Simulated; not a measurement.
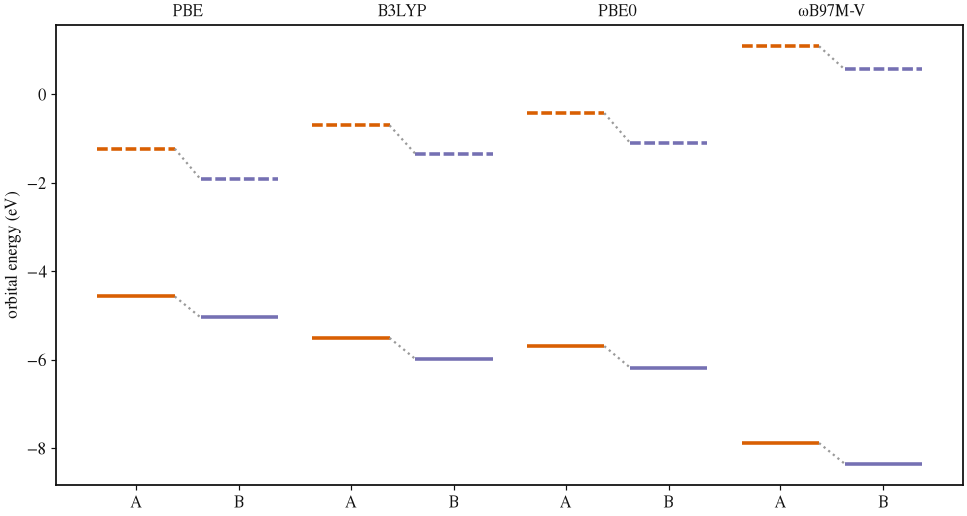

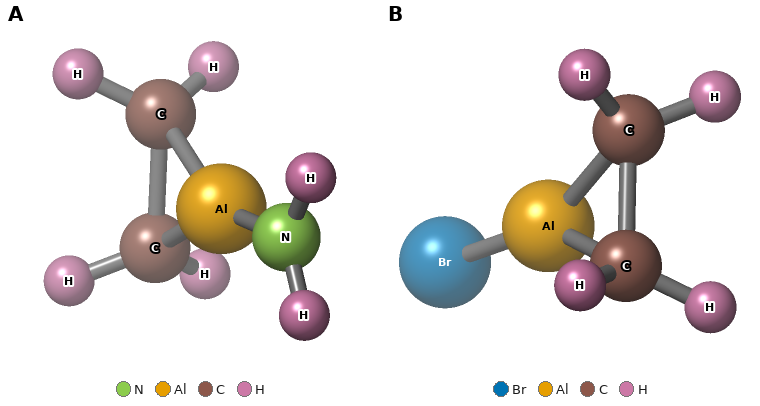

One change: A, C₂H₆AlN (SMILES [NH2][Al]1[CH2][CH2]1), becomes B, C₂H₄AlBr (SMILES [Br][Al]1[CH2][CH2]1). NH₂ on Al is replaced by Br. HOMO (solid) and LUMO (dashed) computed in def2-TZVPP at PBE0-D4/def2-TZVP geometries, both minima by their frequencies, gas phase. Empty levels above zero depend strongly on the basis.

**What does the change do to HOMO and LUMO?**

PBE: the HOMO falls by 0.47 eV, the LUMO falls by 0.69 eV, and the separation goes from 3.34 to 3.12 eV. B3LYP: the HOMO falls by 0.48 eV, the LUMO falls by 0.64 eV, and the separation goes from 4.80 to 4.64 eV. PBE0: the HOMO falls by 0.48 eV, the LUMO falls by 0.67 eV, and the separation goes from 5.27 to 5.08 eV. ωB97M-V: the HOMO falls by 0.47 eV, the LUMO falls by 0.53 eV, and the separation goes from 8.97 to 8.91 eV.

**Do the functionals agree on the effect?**

They agree on the direction for both levels; the HOMO shift lies between −0.48 and −0.47 eV and the LUMO shift between −0.69 and −0.53 eV, while the separations themselves differ by up to 5.8 eV between functionals.
